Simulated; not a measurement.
# A MgS/LiCl heterostructure: alignment and tunnelling, part 3 of 5

Is the second crystal in MgS/LiCl a barrier for electrons, for holes, or both? The lead is MgS rock salt(001) and the layer set into it LiCl rock salt(001), on a common net of side 3.698 Å (+0.0 % and +1.6 % against typed lattice constants near PBE's). Layer spacings come from each crystal relaxed along the normal on that net, and the joins take the mean spacing. The first steps treat the bulk crystals alone. r2SCAN has lattice constants of its own, so the true strain differs.

r2SCAN DFT, plane waves, PAW files (the session's first sound run).

So far, slowest decay in the lead, at its filling level (Å⁻¹): step 6 (T(E) of the stack, stack MgS 7 / LiCl 1, barrier thickness …) 0.266.

The structure was built from a prototype and need not be the compound's stable phase.

**7. Transmission through the layer, stack MgS 7 / LiCl 2, barrier thickness 5.07 Å**

Level of this step: r2SCAN DFT, plane waves, PAW files; ballistic transmission by layer matching, the first crystal as both leads.

System of this step: MgS (7) / LiCl (2). The cell holds 18 atoms: 7 S, 7 Mg, 2 Cl and 2 Li. Cell: a = 3.698 Å, b = 3.698 Å, c = 23.330 Å, α = 85.5°, β = 85.5°, γ = 90.0°. Regions: 0: MgS, 14 atoms (7 S and 7 Mg); 1: LiCl, 4 atoms (2 Cl and 2 Li). The structure's axis is c.

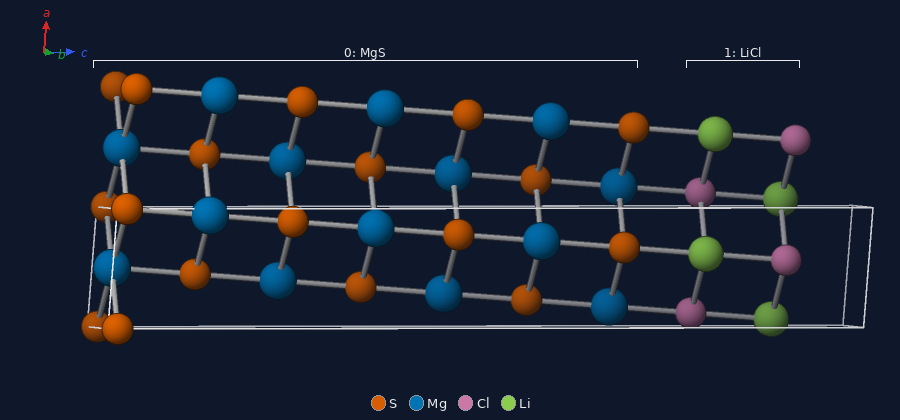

The cell of this step (sulfur orange, magnesium blue, chlorine pink, lithium green). 2×1×1 cells are drawn. Some periodic images of atoms are drawn too.

A thicker layer on the same net, with the same lead.

input.yaml reads:

```yaml
crystal:
  lattice:
    - [3.698, 0.0, 0.0]
    - [0.0, 3.698, 0.0]
    - [1.849, 1.849, 23.1826190871]
  atoms:
    - { symbol: S, position: [0.0, 0.0, 0.0] }
    - { symbol: Mg, position: [0.5, 0.5, 0.0] }
    - { symbol: S, position: [0.444070419, 0.444070419, 0.111859162] }
    - { symbol: Mg, position: [-0.055929581, -0.055929581, 0.111859162] }
    - { symbol: S, position: [-0.111859162, -0.111859162, 0.223718324] }
    - { symbol: Mg, position: [0.388140838, 0.388140838, 0.223718324] }
    - { symbol: S, position: [0.332211257, 0.332211257, 0.3355774861] }
    - { symbol: Mg, position: [-0.167788743, -0.167788743, 0.3355774861] }
    - { symbol: S, position: [-0.223718324, -0.223718324, 0.4474366481] }
    - { symbol: Mg, position: [0.276281676, 0.276281676, 0.4474366481] }
    - { symbol: S, position: [0.2203520949, 0.2203520949, 0.5592958101] }
    - { symbol: Mg, position: [-0.2796479051, -0.2796479051, 0.5592958101] }
    - { symbol: S, position: [-0.3355774861, -0.3355774861, 0.6711549721] }
    - { symbol: Mg, position: [0.1644225139, 0.1644225139, 0.6711549721] }
    - { symbol: Cl, position: [0.1093344902, 0.1093344902, 0.7813310196] }
    - { symbol: Li, position: [-0.3906655098, -0.3906655098, 0.7813310196] }
    - { symbol: Cl, position: [-0.4449119763, -0.4449119763, 0.8898239525] }
    - { symbol: Li, position: [0.0550880237, 0.0550880237, 0.8898239525] }
kpoints:
  mp_grid: { grid: [8, 8, 1] }
scf:
  occupations: { method: fixed }
  max_iter: 120
hamiltonian:
  xc: r2scan
output:
  eigenvalues: true
  transmission:
    leads: [[6, 8]]
    kpoints: [[0.0, 0.0]]
    e_range: [-1.5, 5.4]
    de: 0.09
  write_potential: true
  write_density: true
  volumetric_format: npy
  elf: true
```

The run is started by

```console
dft run input.yaml --threads 4 --pin off --max-ram 10240MiB --backend cpu --events-out ev --progress --plain --runs-dir out
```

Numbers of over 12 decimals in the logs are rounded to 6 here.

The program printed:

```text
Warning: crystal.symmetry: narrowed to the stabiliser of the k-point mesh — unitary ops 16 → 4; excluded 12 operations that carry a point of the 8×8×1 mesh (shift [0, 0, 0]) off the mesh (the run samples exactly the mesh kpoints.mp_grid names, as under crystal.symmetry.detect: false, and its converged state has the mesh's symmetry, not the crystal's; ε∞, the Born charges and the force constants of a linear response (`dielectric:` by the response, `phonons.method: dfpt`) are averaged over those of the crystal's operations that the state keeps within a tolerance, where `mesh_tensors`, `unaveraged_element` or `gamma_mean_max_change_ev_ang2` stands beside them; [rest of the remark cut]
[...]
Crystal: 18 atoms, lattice volume = 317.027 Å³
Basis set: ecut = 500 eV, 8057 PW (Γ), exchange–correlation on 108×108×720 points (64 copies of the dense FFT grid, shifted against one another)
Bands: 84, of which v1, the nominal top of the filled ones, is band 66 counted from 1 (65 counted from 0)
Symmetry: 4 space group operations
k-points: 21 of 64
[...]
SCF iter   1: F=—  HF=-22434.039633 eV  |F-HF|=—  |Δ(HF+E_count)|=         —  Δρ=6.37e-3  dr2=5.40e-2  dr2_τ=5.38e-2  ethr=1.77e-3  ⟨swp⟩=4.5  Hψ=5689  notcnv=0  defer=295
[...]
SCF iter   7: F=-22434.395919 eV  HF=-22434.395919 eV  |F-HF|=7.51e-9  |Δ(HF+E_count)|=   3.45e-8  Δρ=1.74e-6  dr2=2.11e-8  dr2_τ=4.28e-10  ethr=7.58e-11  ⟨swp⟩=18.7  Hψ=9665  notcnv=0
SCF 1 converged in 7 iterations: F = -22434.395919 eV  dr2 = 2.11e-8
[...]
transmission: 4 of 33 steps passed
transmission: 12 of 33 steps passed
[...]
transmission: 33 of 33 steps passed
SCF converged after 7 iterations
Free energy (F): -22434.395919 eV
[...]
Internal energy: -22434.395919 eV  (E = F + TS)
E sigma→0 (E₀):  -22434.395919 eV
Fermi energy:    5.534002 eV
[...]
--- Band table (eV; the first three rows and the last of 21) ---
  k-point 0: bands = [... 62 lower, 5.3026, 5.3701, 5.5340, 5.5340, 9.1689, 9.5820, 9.9599, 10.4016, ... 14 higher]
  k-point 1: bands = [... 62 lower, 5.3033, 5.3089, 5.4075, 5.5149, 9.5777, 9.9528, 10.4121, 10.7797, ... 14 higher]
  k-point 2: bands = [... 62 lower, 5.1177, 5.1631, 5.2799, 5.4349, 10.2317, 10.5388, 10.9158, 11.1174, ... 14 higher]
  k-point 20: bands = [... 62 lower, 3.7983, 3.8120, 3.9222, 3.9836, 9.1315, 9.3516, 9.4735, 10.0702, ... 14 higher]
--- Transmission ---
  basis      : 145 plane waves across, 33 finite elements along
  points     : 1, as listed
[...]
channels       : 0.000000e0 a spin
[...]
slowest decay  : 0.2709 /Å at (0.0000, 0.0000)
  junction   : crystal 0 to crystal 0, 8.38 to 28.97 Å
    transmission   : 0.000000e0 a spin
[...]
```

Run time: 23 s. Hardware: 4 threads of Arm Neoverse V2, shared host; peak memory 1.8 GiB.

Numbers from this step:

```yaml
free_energy: -22434.3959 eV
fermi_energy: 5.534 eV
gap_on_the_k_mesh: 3.597 eV
potential_step_in_the_lower_lead: 1.2 meV
```

One spin. The transmission, mean over the listed wavevectors by energy, zero at the highest filled level on the SCF mesh:

```csv
energy (eV),"transmission, mean over the listed wavevectors"
-1.5000,0.0404
-1.2300,0.0400
-0.9600,0.0362
-0.7800,0.0323
-0.5100,0.0246
-0.2400,0.0145
0.0300,0.00116
0.2100,0
0.4800,0
0.7500,0
1.0200,0
1.2900,0
1.4700,0
1.7400,0
2.0100,0
2.2800,0
2.4600,0
2.7300,0
3.0000,0
3.2700,0
3.5400,1.8e-6
3.7200,2.0e-5
3.9900,3.8e-4
4.2600,0.00822
4.5300,0.459
4.7100,0.988
4.9800,0.793
5.2500,0.751
```

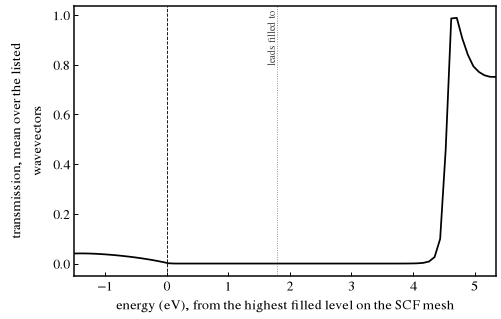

Transmission, mean over the listed wavevectors against energy.

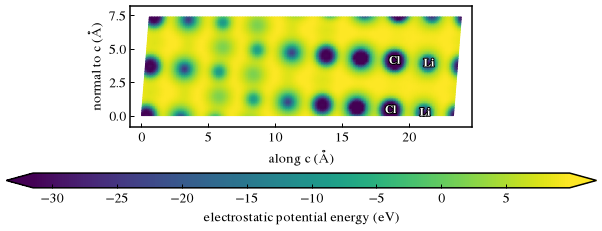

Electrostatic potential energy in the ca plane at fractional y = 0.109, with atoms of Cl and Li within 0.2 Å of it. With pseudopotentials it is smooth inside the atoms' cores, unlike the true potential.

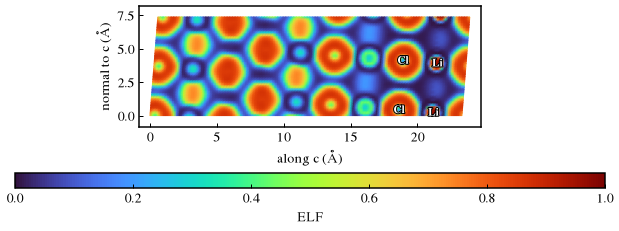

ELF in the ca plane at fractional y = 0.109, with atoms of Cl and Li within 0.2 Å of it. It is the smooth field of the valence electrons, not physical close to the nuclei.

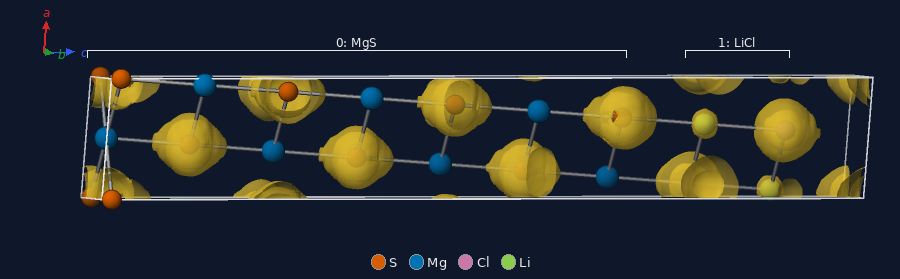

Surface of ELF = 0.85.

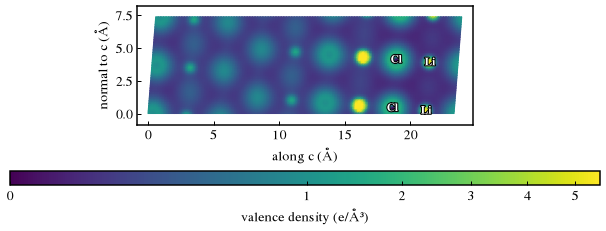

Valence density in the ca plane at fractional y = 0.109, with atoms of Cl and Li within 0.2 Å of it. It is the smooth field of the valence electrons, not physical close to the nuclei. The colour scale is stretched toward low values.

At the listed wavevectors the lead's channels close after +0.03 eV and open again at +3.54 eV (grid energies). At +3.74 eV, 0.2 eV over the upper of these grid energies, the mean transmission is 2.7e-5, and at -0.17 eV it is 0.011. In the worse lead the potential repeats within 1.2 meV, which the program lets pass.

**8. Transmission through the layer, stack MgS 7 / LiCl 3, barrier thickness 7.58 Å**

System of this step: MgS (7) / LiCl (3). The cell holds 20 atoms: 7 S, 7 Mg, 3 Cl and 3 Li. Cell: a = 3.698 Å, b = 3.698 Å, c = 25.698 Å, α = 90.0°, β = 90.0°, γ = 90.0°. Regions: 0: MgS, 14 atoms (7 S and 7 Mg); 1: LiCl, 6 atoms (3 Cl and 3 Li). The structure's axis is c.

A thicker layer on the same net, with the same lead.

input.yaml reads:

```yaml
crystal:
  lattice:
    - [3.698, 0.0, 0.0]
    - [0.0, 3.698, 0.0]
    - [0.0, 0.0, 25.6977694245]
  atoms:
    - { symbol: S, position: [0.0, 0.0, 0.0] }
    - { symbol: Mg, position: [0.5, 0.5, 0.0] }
    - { symbol: S, position: [0.5, 0.5, 0.1009110286] }
    - { symbol: Mg, position: [0.0, 0.0, 0.1009110286] }
    - { symbol: S, position: [0.0, 0.0, 0.2018220571] }
    - { symbol: Mg, position: [0.5, 0.5, 0.2018220571] }
    - { symbol: S, position: [0.5, 0.5, 0.3027330857] }
    - { symbol: Mg, position: [0.0, 0.0, 0.3027330857] }
    - { symbol: S, position: [0.0, 0.0, 0.4036441143] }
    - { symbol: Mg, position: [0.5, 0.5, 0.4036441143] }
    - { symbol: S, position: [0.5, 0.5, 0.5045551429] }
    - { symbol: Mg, position: [0.0, 0.0, 0.5045551429] }
    - { symbol: S, position: [0.0, 0.0, 0.6054661714] }
    - { symbol: Mg, position: [0.5, 0.5, 0.6054661714] }
    - { symbol: Cl, position: [0.5, 0.5, 0.704858819] }
    - { symbol: Li, position: [0.0, 0.0, 0.704858819] }
    - { symbol: Cl, position: [0.0, 0.0, 0.8027330857] }
    - { symbol: Li, position: [0.5, 0.5, 0.8027330857] }
    - { symbol: Cl, position: [0.5, 0.5, 0.9006073524] }
    - { symbol: Li, position: [0.0, 0.0, 0.9006073524] }
kpoints:
  mp_grid: { grid: [8, 8, 1] }
scf:
  occupations: { method: fixed }
  max_iter: 120
hamiltonian:
  xc: r2scan
output:
  eigenvalues: true
  transmission:
    leads: [[6, 8]]
    kpoints: [[0.0, 0.0]]
    e_range: [-1.5, 5.4]
    de: 0.09
  write_potential: true
  write_density: true
  volumetric_format: npy
```

The program printed:

```text
[...]
Crystal: 20 atoms, lattice volume = 351.422 Å³
Basis set: ecut = 500 eV, 8973 PW (Γ), exchange–correlation on 108×108×768 points (64 copies of the dense FFT grid, shifted against one another)
Bands: 91, of which v1, the nominal top of the filled ones, is band 71 counted from 1 (70 counted from 0)
Symmetry: 16 space group operations
[...]
k-points: 15 of 64
[...]
k-point 14: bands = [... 67 lower, 3.6390, 3.6390, 3.7550, 3.8163, 8.9561, 9.1833, 9.3197, 9.9041, ... 16 higher]
--- Transmission ---
  basis      : 145 plane waves across, 37 finite elements along
  points     : 1, as listed
[...]
channels       : 0.000000e0 a spin
[...]
slowest decay  : 0.2709 /Å at (0.0000, 0.0000)
  junction   : crystal 0 to crystal 0, 8.38 to 31.48 Å
    transmission   : 0.000000e0 a spin
[...]
[key lines of the parts left out:]
SCF converged after 7 iterations
Free energy (F): -23727.181563 eV
Fermi energy:    5.365329 eV
```

Wall time 21 s (4 threads); peak memory 1.8 GiB.

One spin. Transmission, mean over the listed wavevectors against energy, zero at the highest filled level on the SCF mesh:

```csv
energy (eV),"transmission, mean over the listed wavevectors"
-1.500,0.00410
-0.960,0.00263
-0.510,0.00154
0.030,5.6e-5
0.480,0
1.020,0
1.470,0
2.010,0
2.460,0
3.000,0
3.540,3.2e-5
3.990,0.00243
4.530,0.717
4.620,0.931
4.980,0.752
```

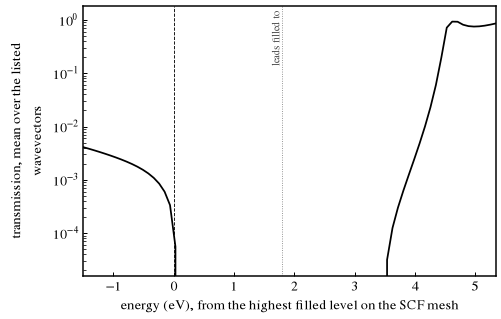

Transmission, mean over the listed wavevectors, plotted against energy.

At the listed wavevectors the lead's channels close after +0.03 eV and open again at +3.54 eV (grid energies). At +3.74 eV, 0.2 eV over the upper of these grid energies, the mean transmission is 3.7e-4, and at -0.17 eV it is 6.5e-4. In the worse lead the potential repeats within 1.1 meV, which the program lets pass.

**9. Transmission through the layer, stack MgS 7 / LiCl 4, barrier thickness 10.1 Å**

System of this step: MgS (7) / LiCl (4). The cell holds 22 atoms: 7 S, 7 Mg, 4 Cl and 4 Li. Its edges and angles: a = 3.698 Å, b = 3.698 Å, c = 28.334 Å, α = 86.3°, β = 86.3°, γ = 90.0°. Regions: 0: MgS, 14 atoms (7 S and 7 Mg); 1: LiCl, 8 atoms (4 Cl and 4 Li). The structure's axis is c.

A thicker layer on the same net, with the same lead.

input.yaml reads:

```yaml
crystal:
  lattice:
    - [3.698, 0.0, 0.0]
    - [0.0, 3.698, 0.0]
    - [1.849, 1.849, 28.212919762]
  atoms:
    - { symbol: S, position: [0.0, 0.0, 0.0] }
    - { symbol: Mg, position: [0.5, 0.5, 0.0] }
    - { symbol: S, position: [0.4540425386, 0.4540425386, 0.0919149229] }
    - { symbol: Mg, position: [-0.0459574614, -0.0459574614, 0.0919149229] }
    - { symbol: S, position: [-0.0919149229, -0.0919149229, 0.1838298458] }
    - { symbol: Mg, position: [0.4080850771, 0.4080850771, 0.1838298458] }
    - { symbol: S, position: [0.3621276157, 0.3621276157, 0.2757447687] }
    - { symbol: Mg, position: [-0.1378723843, -0.1378723843, 0.2757447687] }
    - { symbol: S, position: [-0.1838298458, -0.1838298458, 0.3676596916] }
    - { symbol: Mg, position: [0.3161701542, 0.3161701542, 0.3676596916] }
    - { symbol: S, position: [0.2702126928, 0.2702126928, 0.4595746145] }
    - { symbol: Mg, position: [-0.2297873072, -0.2297873072, 0.4595746145] }
    - { symbol: S, position: [-0.2757447687, -0.2757447687, 0.5514895374] }
    - { symbol: Mg, position: [0.2242552313, 0.2242552313, 0.5514895374] }
    - { symbol: Cl, position: [0.1789892794, 0.1789892794, 0.6420214413] }
    - { symbol: Li, position: [-0.3210107206, -0.3210107206, 0.6420214413] }
    - { symbol: Cl, position: [-0.3655851631, -0.3655851631, 0.7311703262] }
    - { symbol: Li, position: [0.1344148369, 0.1344148369, 0.7311703262] }
    - { symbol: Cl, position: [0.0898403944, 0.0898403944, 0.8203192112] }
    - { symbol: Li, position: [-0.4101596056, -0.4101596056, 0.8203192112] }
    - { symbol: Cl, position: [-0.454734048, -0.454734048, 0.9094680961] }
    - { symbol: Li, position: [0.045265952, 0.045265952, 0.9094680961] }
kpoints:
  mp_grid: { grid: [8, 8, 1] }
scf:
  occupations: { method: fixed }
  max_iter: 120
hamiltonian:
  xc: r2scan
output:
  eigenvalues: true
  transmission:
    leads: [[6, 8]]
    kpoints: [[0.0, 0.0]]
    e_range: [-1.5, 5.4]
    de: 0.09
  write_potential: true
  write_density: true
  volumetric_format: npy
```

The program printed:

```text
[...]
Crystal: 22 atoms, lattice volume = 385.817 Å³
Basis set: ecut = 500 eV, 9827 PW (Γ), exchange–correlation on 108×108×864 points (64 copies of the dense FFT grid, shifted against one another)
Bands: 98, of which v1, the nominal top of the filled ones, is band 76 counted from 1 (75 counted from 0)
Symmetry: 4 space group operations
k-points: 21 of 64
[...]
k-point 20: bands = [... 72 lower, 3.4989, 3.4998, 3.6171, 3.6784, 8.8246, 9.0459, 9.1648, 9.7632, ... 18 higher]
--- Transmission ---
  basis      : 145 plane waves across, 40 finite elements along
  points     : 1, as listed
[...]
channels       : 0.000000e0 a spin
[...]
slowest decay  : 0.2709 /Å at (0.0000, 0.0000)
  junction   : crystal 0 to crystal 0, 8.38 to 34.00 Å
    transmission   : 0.000000e0 a spin
[...]
[key lines of the parts left out:]
SCF converged after 7 iterations
Free energy (F): -25019.968141 eV
Fermi energy:    5.227341 eV
```

Run time: 32 s. Hardware: 4 threads; peak memory 2.2 GiB.

One spin. The transmission, mean over the listed wavevectors by energy, zero at the highest filled level on the SCF mesh:

```csv
energy (eV),"transmission, mean over the listed wavevectors"
-1.5000,4.3e-4
-1.2300,2.9e-4
-0.9600,2.0e-4
-0.7800,1.6e-4
-0.5100,1.0e-4
-0.2400,5.4e-5
0.0300,3.2e-6
0.2100,0
0.4800,0
0.7500,0
1.0200,0
1.2900,0
1.4700,0
1.7400,0
2.0100,0
2.2800,0
2.4600,0
2.7300,0
3.0000,0
3.2700,0
3.5400,4.9e-6
3.7200,5.1e-5
3.9900,5.4e-4
4.2600,0.00820
4.5300,0.727
4.6200,0.943
4.7100,0.820
4.9800,0.842
5.2500,0.999
```

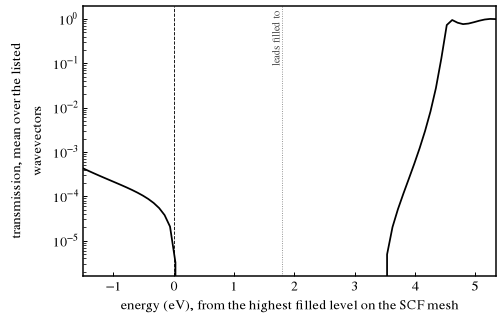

Transmission, mean over the listed wavevectors against energy.

At the listed wavevectors the lead's channels close after +0.03 eV and open again at +3.54 eV (grid energies). At +3.74 eV, 0.2 eV over the upper of these grid energies, the mean transmission is 6.5e-5, and at -0.17 eV it is 4.1e-5. In the worse lead the potential repeats within 1.2 meV, which the program lets pass.

(Continued in part 4 of 5.)

[Logs are printed without paths, hosts, clocks, repeated set-up lines and the standing remarks that a program may print on its own settings, such as how far it seeks lower states.]

[Hosts, paths, dates, database ids (printed as entryN), source tags and the programs' standing remarks are cut or masked in the printed files.]
